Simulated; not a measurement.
## Scatterers in a linear Al chain

Which defect blocks the current most, and in which spin?

Method: DFT LDA, plane waves, PAW; relaxation of a chain's period, in the first sound run; inputs show where later runs differ.

**1. The starting structure**

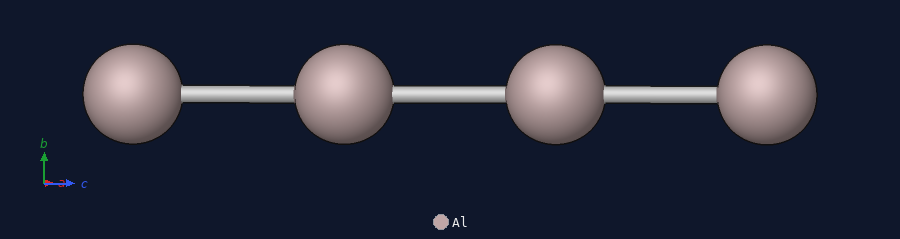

Start, viewed from the side, with the c axis across the page; aluminium light grey. 1×1×3 cells are drawn. Some periodic images of atoms are drawn too.

The cell holds 1 atom: 1 Al. Cell: a = 7.500 Å, b = 7.500 Å, c = 2.251 Å, α = 90.0°, β = 90.0°, γ = 90.0°. Vacuum lies along a and b. The structure's axis is c.

**2. Relaxing the period**

Band widths follow the bond lengths, so the chain is relaxed first. The atoms and the third cell vector are free; the box across stays fixed as vacuum. Moments are seeded so that a magnetic state can form if it lies lower. A Fermi-Dirac smearing is set since the result may be a metal. The pressure printed is a third of the stress's trace over the whole box, vacuum included; only the stress along the axis is relaxed.

input.yaml

```yaml
crystal:
  lattice:
    - [7.5, 0.0, 0.0]
    - [0.0, 7.5, 0.0]
    - [0.0, 0.0, 2.2506]
  atoms:
    - { symbol: Al, position: [0.5, 0.5, 0.0], spin: 0.5 }
magnetization:
  spin_polarized: true
kpoints:
  mp_grid: { grid: [1, 1, 36] }
scf:
  occupations: { method: fermi_dirac, width: 0.05 }
hamiltonian:
  xc: lda
relax:
  cell: { fix: [a, b, alpha, beta, gamma] }
  max_steps: 60
```

Started as:

```bash
$ dft run input.yaml --threads 4 --pin off --max-ram 8192MiB --backend cpu --events-out ev --progress --plain --runs-dir out
```

Numbers of over 12 decimals in the logs are rounded to 6 here.

What it wrote:

```text
Engine: dft, x86_64-unknown-linux-gnu
Pseudopotentials: kind: paw
Pseudopotential: Al, paw, valence charge 3, recommended cutoff 420 eV (normal), Al.paw
Functional definition: SPW92
  exchange = slater_x
  correlation = pw_c
Crystal: 1 atoms, lattice volume = 126.596 Å³
Basis set: ecut = 420 eV, 2463 PW (Γ)
Bands: 6, of which v1, the nominal top of the filled ones, is band 2 counted from 1 (1 counted from 0)
Symmetry: 16 space group operations
Space group: P4/mmm (ITA 123), of the structure as read, at distance tolerance 5.0e-5 Å
Magnetic group: BNS 123.339 (UNI 999), of the structure as read, at distance tolerance 5.0e-5 Å
k-points: 19 of 36
Non-local potential: Al, projectors of the file, l = 0: 2, l = 1: 2, l = 2: 1
PAW form: soft (Blöchl's): semilocal exchange-correlation on the pseudo side does not see the compensation charge
PAW frozen core: Al, regenerated for the run's functional, and the local potential with it (the file was generated under x = pbe(κ = 0.804, μ = 0.219515), c = pbe(β = 0.066725))
PAW one-centre angular grid: Al, 110 points (default); XC on 64 Gauss nodes
Initial density: superposition of atomic densities (neutral atoms: chi_scale 0, normalization atom)
Starting moments: Σ|m| = 0.5 μB on 1 of 1 site
Initial wavefunctions: pseudopotential atomic-orbital guess
Functional: x = slater, c = lda
SCF iter   1: F=—  HF=-510.851307 eV  |F-HF|=—  |Δ(HF+E_count)|=         —  Δρ=1.12e-2 (↑8.69e-3 ↓1.12e-2)  dr2=7.22e-1  dr2_m=8.68e-3  M=0.243 μB ∫|m|=0.243 μB  β_m=0.30  ethr=3.10e-3  ⟨swp⟩=6.4  Hψ=2672  notcnv=0
preconditioner: auto → none  [insulator: Δε(μ)=0.146 eV  Ē_g=7.823 eV  σ=0.050 eV  W_gap=0.62  n_scr=8 (ndim 8)  ℏωp=5.5 eV  f_vac=0.381  D(μ)=1.19/eV (n_scr^D=8)  ε∞_Penn≈1.5]
SCF iter   2: F=—  HF=-510.658570 eV  |F-HF|=—  |Δ(HF+E_count)|=   1.93e-1  Δρ=6.97e-3 (↑5.18e-3 ↓6.97e-3)  dr2=2.30e-1  dr2_m=5.78e-3  M=0.210 μB ∫|m|=0.210 μB  β_m=0.30  ethr=3.10e-3  ⟨swp⟩=2.4  Hψ=663  notcnv=0  defer=12
SCF iter   3: F=—  HF=-510.579333 eV  |F-HF|=—  |Δ(HF+E_count)|=   7.92e-2  Δρ=2.22e-3 (↑2.22e-3 ↓1.74e-3)  dr2=5.83e-3  dr2_m=3.76e-3  M=0.177 μB ∫|m|=0.177 μB  β_m=0.30  ethr=3.10e-3  ⟨swp⟩=2.2  Hψ=424  notcnv=0  defer=12
SCF iter   4: F=—  HF=-510.582013 eV  |F-HF|=—  |Δ(HF+E_count)|=   2.68e-3  Δρ=1.65e-3 (↑1.31e-3 ↓1.65e-3)  dr2=1.52e-3  dr2_m=2.32e-3  M=0.153 μB ∫|m|=0.153 μB  β_m=0.30  ethr=1.94e-4  ⟨swp⟩=2.3  Hψ=435  notcnv=0  defer=19
SCF iter   5: F=—  HF=-510.584173 eV  |F-HF|=—  |Δ(HF+E_count)|=   2.16e-3  Δρ=1.15e-3 (↑1.15e-3 ↓1.15e-3)  dr2=4.87e-6  dr2_m=1.53e-3  M=0.130 μB ∫|m|=0.131 μB  β_m=0.30  ethr=5.06e-5  ⟨swp⟩=2.1  Hψ=263  notcnv=0  defer=19
SCF iter   6: F=—  HF=-510.586035 eV  |F-HF|=—  |Δ(HF+E_count)|=   1.86e-3  Δρ=9.54e-4 (↑9.49e-4 ↓9.54e-4)  dr2=9.78e-7  dr2_m=1.05e-3  M=0.111 μB ∫|m|=0.111 μB  β_m=0.30  ethr=1.62e-7  ⟨swp⟩=2.1  Hψ=309  notcnv=0  defer=17
SCF iter   7: F=—  HF=-510.587385 eV  |F-HF|=—  |Δ(HF+E_count)|=   1.35e-3  Δρ=7.96e-4 (↑7.95e-4 ↓7.96e-4)  dr2=4.46e-8  dr2_m=7.34e-4  M=0.094 μB ∫|m|=0.094 μB  β_m=0.30  ethr=3.33e-9  ⟨swp⟩=3.2  Hψ=736  notcnv=0
Mixer restart at iter 7: flushing history
spin-set hold released at iteration 7 (site moments contracting): the magnetisation degrees of freedom join the quasi-Newton model from the next iteration; the mixer history was flushed
SCF iter   8: F=—  HF=-510.588380 eV  |F-HF|=—  |Δ(HF+E_count)|=   9.95e-4  Δρ=6.70e-4 (↑6.70e-4 ↓6.69e-4)  dr2=2.09e-8  dr2_m=5.20e-4  M=0.079 μB ∫|m|=0.079 μB  β_m=0.43  ethr=1.49e-9  ⟨swp⟩=5.2  Hψ=575  notcnv=0
SCF iter   9: F=—  HF=-510.590679 eV  |F-HF|=—  |Δ(HF+E_count)|=   2.30e-3  Δρ=2.54e-4 (↑2.54e-4 ↓2.54e-4)  dr2=1.77e-8  dr2_m=7.47e-5  M=0.030 μB ∫|m|=0.031 μB  β_m=0.80  ethr=6.97e-10  ⟨swp⟩=6.6  Hψ=658  notcnv=0
SCF iter  10: F=—  HF=-510.591131 eV  |F-HF|=—  |Δ(HF+E_count)|=   4.53e-4  Δρ=2.34e-5 (↑2.10e-5 ↓2.34e-5)  dr2=1.03e-7  dr2_m=5.63e-7  M=0.002 μB ∫|m|=0.002 μB  β_m=0.88  ethr=5.91e-10  ⟨swp⟩=6.7  Hψ=669  notcnv=0
SCF iter  11: F=—  HF=-510.591135 eV  |F-HF|=—  |Δ(HF+E_count)|=   3.21e-6  Δρ=3.90e-6 (↑3.90e-6 ↓3.30e-6)  dr2=2.80e-8  dr2_m=1.24e-8  M=0.000 μB ∫|m|=0.000 μB  β_m=0.81  ethr=5.91e-10  ⟨swp⟩=1.8  Hψ=715  notcnv=0
SCF iter  12: F=—  HF=-510.591135 eV  |F-HF|=—  |Δ(HF+E_count)|=   5.27e-8  Δρ=8.87e-7 (↑8.36e-7 ↓8.87e-7)  dr2=4.68e-10  dr2_m=8.22e-10  M=0.000 μB ∫|m|=0.000 μB  β_m=0.84  ethr=5.91e-10  ⟨swp⟩=3.7  Hψ=487  notcnv=0
SCF iter  13: F=—  HF=-510.591135 eV  |F-HF|=—  |Δ(HF+E_count)|=   2.98e-9  Δρ=1.83e-7 (↑1.83e-7 ↓1.81e-7)  dr2=2.32e-13  dr2_m=3.83e-11  M=-0.000 μB ∫|m|=0.000 μB  β_m=0.92  ethr=1.56e-11  ⟨swp⟩=3.0  Hψ=443  notcnv=0
SCF iter  14: F=-510.591135 eV  HF=-510.591135 eV  |F-HF|=1.14e-13  |Δ(HF+E_count)|=  2.50e-10  Δρ=6.01e-9 (↑6.01e-9 ↓5.61e-9)  dr2=8.17e-15  dr2_m=3.85e-14  M=-0.000 μB ∫|m|=0.000 μB  ethr=1.00e-12  ⟨swp⟩=2.0  Hψ=381  notcnv=0
WARN: the starting moments were not kept: the SCF closed with an absolute magnetisation of 2.6e-7 μB, where they sum to 0.5 μB in size (1 site). That is at most 0.1 of that sum. Measured as dr2_m measures the in/out step, that magnetisation stands 8.9e-15 eV from none, at or under the dr2_threshold of 1.0e-7 eV: it is no larger than a step whose dr2_m would equal this threshold. The system may hold no moment; this SC [...]
SCF 1 converged in 14 iterations: F = -510.591135 eV  dr2 = 8.17e-15
  greatest PAW one-centre occupation: 0.516 electrons in one spin orbital (limit 2), on the Al atom at site 0 (counted from 0), in its partial waves of l = 0
relax step   1: F+E_penalty+E_count = -510.59113476 eV  Δ(F+E_penalty+E_count) = +0.000e0 eV  max|allowed force component| = 0.000e0 eV/Å  Δτ_max = 0.0000 Å  P = +1.743 GPa  Ω = 126.596 Å³  fix = [a, b, alpha, beta, gamma]  reactions: a +0.206, b +0.206 GPa  (14 SCF iters, dr2 threshold 1.00e-7 eV, accepted)
Crystal: 1 atoms, lattice volume = 131.259 Å³
Basis set: ecut = 420 eV, 2535 PW (Γ)
Initial density: handed on by an earlier stage of this run
Starting moments: Σ|m| = 0.5 μB on 1 of 1 site; this step starts from the density that it was given
Initial wavefunctions: those handed on with the density
iter 1 solved again at ethr=3.64e-4 eV; its pass at ethr=3.10e-3 eV (dr2=1.09e-2 eV) is discarded
SCF iter   1: F=—  HF=-510.688200 eV  |F-HF|=—  |Δ(HF+E_count)|=         —  Δρ=1.15e-3 (↑9.44e-4 ↓1.15e-3)  dr2=1.08e-2  dr2_m=2.20e-5  M=-0.008 μB ∫|m|=0.008 μB  β_m=0.30  ethr=3.64e-4  ⟨swp⟩=1.1  Hψ=2743  notcnv=0
[...]
SCF iter   3: F=—  HF=-510.698208 eV  |F-HF|=—  |Δ(HF+E_count)|=   3.64e-4  Δρ=3.33e-5 (↑3.26e-5 ↓3.33e-5)  dr2=4.09e-6  dr2_m=6.31e-7  M=-0.002 μB ∫|m|=0.002 μB  β_m=0.63  ethr=2.75e-5  ⟨swp⟩=2.2  Hψ=290  notcnv=0
SCF iter   4: F=—  HF=-510.698207 eV  |F-HF|=—  |Δ(HF+E_count)|=   1.38e-6  Δρ=1.65e-5 (↑1.11e-5 ↓1.65e-5)  dr2=4.16e-7  dr2_m=1.41e-7  M=-0.001 μB ∫|m|=0.001 μB  β_m=0.68  ethr=1.36e-7  ⟨swp⟩=2.1  Hψ=294  notcnv=0
iter 5 did not close the SCF: its close was put off for a magnetic moment that had not settled (scf_convergence_deferred on its scf_iter line)
SCF iter   5: F=-510.698208 eV  HF=-510.698207 eV  |F-HF|=1.04e-7  |Δ(HF+E_count)|=   3.01e-7  Δρ=5.47e-6 (↑5.47e-6 ↓5.08e-6)  dr2=4.81e-9  dr2_m=3.29e-8  M=-0.001 μB ∫|m|=0.001 μB  β_m=0.84  ethr=3.33e-9  ⟨swp⟩=4.1  Hψ=526  notcnv=0
iter 6 did not close the SCF: its close was put off for a magnetic moment that had not settled (scf_convergence_deferred on its scf_iter line)
SCF iter   6: F=-510.698208 eV  HF=-510.698208 eV  |F-HF|=3.29e-9  |Δ(HF+E_count)|=   2.22e-7  Δρ=1.52e-6 (↑7.16e-7 ↓1.52e-6)  dr2=1.83e-9  dr2_m=1.26e-9  M=-0.000 μB ∫|m|=0.000 μB  β_m=0.92  ethr=1.60e-10  ⟨swp⟩=1.7  Hψ=696  notcnv=0
iter 7 did not close the SCF: its close was put off for a magnetic moment that had not settled (scf_convergence_deferred on its scf_iter line)
SCF iter   7: F=-510.698208 eV  HF=-510.698208 eV  |F-HF|=5.38e-11  |Δ(HF+E_count)|=   7.64e-9  Δρ=2.02e-7 (↑9.29e-8 ↓2.02e-7)  dr2=4.12e-11  dr2_m=2.20e-11  M=-0.000 μB ∫|m|=0.000 μB  β_m=0.96  ethr=6.11e-11  ⟨swp⟩=1.3  Hψ=645  notcnv=0
SCF iter   8: F=-510.698208 eV  HF=-510.698208 eV  |F-HF|=3.41e-13  |Δ(HF+E_count)|=  1.30e-10  Δρ=1.08e-8 (↑1.08e-8 ↓4.20e-9)  dr2=2.61e-13  dr2_m=3.11e-14  M=-0.000 μB ∫|m|=0.000 μB  ethr=1.37e-12  ⟨swp⟩=1.0  Hψ=638  notcnv=0
the starting moments were not kept: the SCF closed with an absolute magnetisation of 6.7e-7 μB, where they sum to 0.5 μB in size (1 site). That is at most 0.1 of that sum. Measured as dr2_m measures the in/out step, that magnetisation stands 3.0e-14 eV from none, at or under the dr2_threshold of 1.0e-7 eV: it is no larger than a step whose dr2_m would equal this threshold.
SCF 3 converged in 8 iterations: F = -510.698208 eV  dr2 = 2.61e-13
  greatest PAW one-centre occupation: 0.497 electrons in one spin orbital (limit 2), on the Al atom at site 0 (counted from 0), in its partial waves of l = 0
relax step   3: F+E_penalty+E_count = -510.69820765 eV  Δ(F+E_penalty+E_count) = -1.508e-2 eV  max|allowed force component| = 0.000e0 eV/Å  Δτ_max = 0.0000 Å  P = +0.246 GPa  Ω = 133.739 Å³  energy of the carried Pulay correction = -4.975e-4 eV  fix = [a, b, alpha, beta, gamma]  reactions: a +0.202, b +0.202 GPa  (8 SCF iters, dr2 threshold 1.00e-7 eV, accepted)
[...]
relax step   4: F+E_penalty+E_count = -510.69887132 eV  Δ(F+E_penalty+E_count) = -6.637e-4 eV  max|allowed force component| = 0.000e0 eV/Å  Δτ_max = 0.0000 Å  P = +0.137 GPa  Ω = 134.412 Å³  energy of the carried Pulay correction = -5.435e-4 eV  fix = [a, b, alpha, beta, gamma]  reactions: a +0.202, b +0.202 GPa  (7 SCF iters, dr2 threshold 1.00e-7 eV, accepted)
Initial wavefunctions: pseudopotential atomic-orbital guess (no wavefunctions were taken with the density)
iter 1 solved again at ethr=4.09e-7 eV; its pass at ethr=3.10e-3 eV (dr2=1.23e-5 eV) is discarded
SCF iter   1: F=—  HF=-510.699904 eV  |F-HF|=—  |Δ(HF+E_count)|=         —  Δρ=2.40e-5 (↑2.40e-5 ↓2.40e-5)  dr2=2.94e-7  dr2_m=2.12e-13  M=-0.000 μB ∫|m|=0.000 μB  β_m=0.30  ethr=4.09e-7  ⟨swp⟩=3.0  Hψ=3326  notcnv=0
preconditioner: auto → none  [insulator: Δε(μ)=0.170 eV  Ē_g=7.151 eV  σ=0.050 eV  W_gap=0.69  n_scr=8 (ndim 8)  ℏωp=5.5 eV  f_vac=0.475  D(μ)=1.24/eV (n_scr^D=8)  ε∞_Penn≈1.6]
SCF iter   2: F=—  HF=-510.699905 eV  |F-HF|=—  |Δ(HF+E_count)|=   1.78e-6  Δρ=1.68e-5 (↑1.68e-5 ↓1.68e-5)  dr2=1.38e-7  dr2_m=1.24e-13  M=-0.000 μB ∫|m|=0.000 μB  β_m=0.62  ethr=9.80e-9  ⟨swp⟩=1.6  Hψ=252  notcnv=0
SCF iter   3: F=—  HF=-510.699907 eV  |F-HF|=—  |Δ(HF+E_count)|=   1.60e-6  Δρ=8.82e-7 (↑8.82e-7 ↓8.81e-7)  dr2=4.62e-10  dr2_m=2.15e-14  M=-0.000 μB ∫|m|=0.000 μB  β_m=0.65  ethr=4.59e-9  ⟨swp⟩=2.0  Hψ=286  notcnv=0
SCF iter   4: F=-510.699907 eV  HF=-510.699907 eV  |F-HF|=4.04e-12  |Δ(HF+E_count)|=   3.92e-9  Δρ=5.24e-8 (↑5.24e-8 ↓5.02e-8)  dr2=8.56e-12  dr2_m=8.20e-15  M=-0.000 μB ∫|m|=0.000 μB  ethr=1.00e-12  ⟨swp⟩=4.1  Hψ=826  notcnv=0
the starting moments were not kept: the SCF closed with an absolute magnetisation of 4.1e-7 μB, where they sum to 0.5 μB in size (1 site). That is at most 0.1 of that sum. Measured as dr2_m measures the in/out step, that magnetisation stands 1.1e-14 eV from none, at or under the dr2_threshold of 1.0e-11 eV: it is no larger than a step whose dr2_m would equal this threshold.
SCF 5 converged in 4 iterations: F = -510.699907 eV  dr2 = 8.56e-12
relax step   5: F+E_penalty+E_count = -510.69990709 eV  Δ(F+E_penalty+E_count) = -1.036e-3 eV  max|allowed force component| = 0.000e0 eV/Å  Δτ_max = 0.0000 Å  P = +0.147 GPa  Ω = 134.412 Å³  fix = [a, b, alpha, beta, gamma]  reactions: a +0.207, b +0.207 GPa  stress off target by 2.76e-2 GPa on what of the cell is left free  SCF on the basis re-selected at this cell (its energy is not comparable with the rows above)  (4 SCF iters)
basis re-selected at this cell: Δ(F+E_penalty+E_count) = -1.036e-3 eV, ΔP = +0.010 GPa vs the last step (what re-selecting the basis moved, of the pressure what is left beyond the Pulay correction that the steps carried, after the strain that the cell walked since its last selection, with what the two solves' SCF thresholds leave and, on support functions, any second-order correction that the steps lacked; it is no measure of the basis error at this ecutwfc). This SCF's stress stands 2.76e-2 GPa from its target on what of the cell is left free (relax.cell.stress_tol is 5.00e-2 GPa) and its largest allowed force component is 0.00e0 eV/Å (relax.f_tol is 1.00e-2 eV/Å): [rest of the remark cut]
SCF converged after 4 iterations
Magnetization: -0.0000 μB (1.5000 up, 1.5000 down)
Absolute magnetization: 0.0000 μB (∫|ρ↑−ρ↓|, with the PAW one-centre terms)
Spin contamination: 0.0000 ħ² per cell (⟨S²⟩ above its minimum at these occupations)
Per-site moments (μB) at R_I (Å): [(-6.853146806064277e-8, 0.985689)]
Free energy (F): -510.699907 eV
Harris-Foulkes:  -510.699907 eV  (|F-HF|=4.04e-12)
Internal energy: -510.689138 eV  (E = F + TS)
E sigma→0 (E₀):  -510.694523 eV
Entropy (-TS):   -0.010769 eV (-10.769 meV/atom)
Fermi energy:    -2.656019 eV
--- Per-component energies (eV) ---
  E_band       = -17.113427
  E_kinetic    = 19.462765
  E_local      = -75.160213  (includes V_loc(G=0)·N_el)
  E_nonlocal   = 11.880186
  E_hartree    = 28.044537
  E_xc         = -36.270408
  E_vxc        = -25.278657  (∫ρ·V_xc dr)
  E_paw        = -443.371385  (= ΣΔE_a)
  E_vpaw       = -4.106568  (= ΣTr[D̂ρ^β])
  E_aug_tail   = -0.000004  (compensation charges beyond the density's cutoff)
  E_ewald      = -15.330332
  E_core_change = 0.055717  (= ΣΔE_core)
  E_smearing   = -0.010769  (= −TS)
  E_closure    = -0.000000  (closes the sum)
  Σ components = -510.699907   (vs F -510.699907, Δ=0.00e0)
--- Forces (eV/Å), atoms counted from 1 ---
  atom   1  Al     0.00000000     0.00000000     0.00000000
  max |Σ_I F_I| component: 3.16e-30 eV/Å
--- Stress (GPa, compression-positive) ---
        0.206547       0.000000       0.000000
        0.000000       0.206547       0.000000
        0.000000       0.000000       0.027572
  P = ⅓ Tr σ = 0.1469 GPa (1.469 kbar)
--- Relaxed structure (4 steps of the walk, 4 accepted, 1 SCFs on fresh bases) ---
  F+E_penalty+E_count = -510.69990709 eV   max|allowed force component| = 0.000e0 eV/Å   (the final SCF, on the basis selected at the relaxed cell)
  cell:  # Å, volume = 134.4121 Å³
    - [7.5, 0.0, 0.0]
    - [0.0, 7.5, 0.0]
    - [0.0, 0.0, 2.389548]
  atoms:
    - { symbol: Al, position: [0.5, 0.5, 0.0] }
```

It took 2.3 s on 4 threads of AMD EPYC 9B14 (Zen 4), shared host; peak memory 0.37 GiB; 7.1 s of CPU time.

The steps of the relaxation:

```tsv
step	energy less that of the first step (eV)	largest force component (eV/Å)	pressure (GPa)	volume (Å³)
1	0.0000	0.0000	1.74	126.60
2	-0.0920	0.0000	0.69	131.26
3	-0.1071	0.0000	0.25	133.74
4	-0.1077	0.0000	0.14	134.41
5*	-0.1088	0.0000	0.15	134.41
```

Relaxation steps marked * repeat the geometry before them on a plane-wave basis chosen anew for their cell, so energy and pressure can jump there.

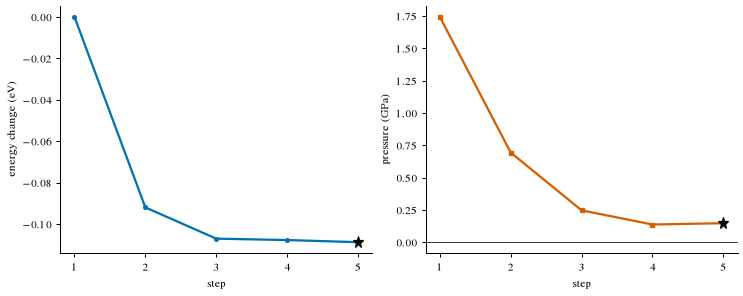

Energy and pressure along the relaxation. Stars mark steps on a basis chosen anew.

```tsv
cell as run	before	after	change
c (Å)	2.251	2.390	+6.2 %
```

Final coordinates:

```xyz
1
Lattice="7.5000 0.0000 0.0000 0.0000 7.5000 0.0000 0.0000 0.0000 2.3895" Properties=species:S:1:pos:R:3
Al    3.7500    3.7500    0.0000
```

Numbers from this step:

| Item | Value |
| --- | --- |
| energy at zero smearing | -510.6945 eV |
| cell length along the wire | 2.390 Å |

The cell's length comes to 2.390 Å with no moment.

(Continued in part 2 of 5.)

[Logs are printed without paths, hosts, clocks, repeated set-up lines and the standing remarks that a program may print on its own settings, such as how far it seeks lower states.]

[Hosts, paths, dates, database ids (printed as entryN), source tags and the programs' standing remarks are cut or masked in the printed files.]
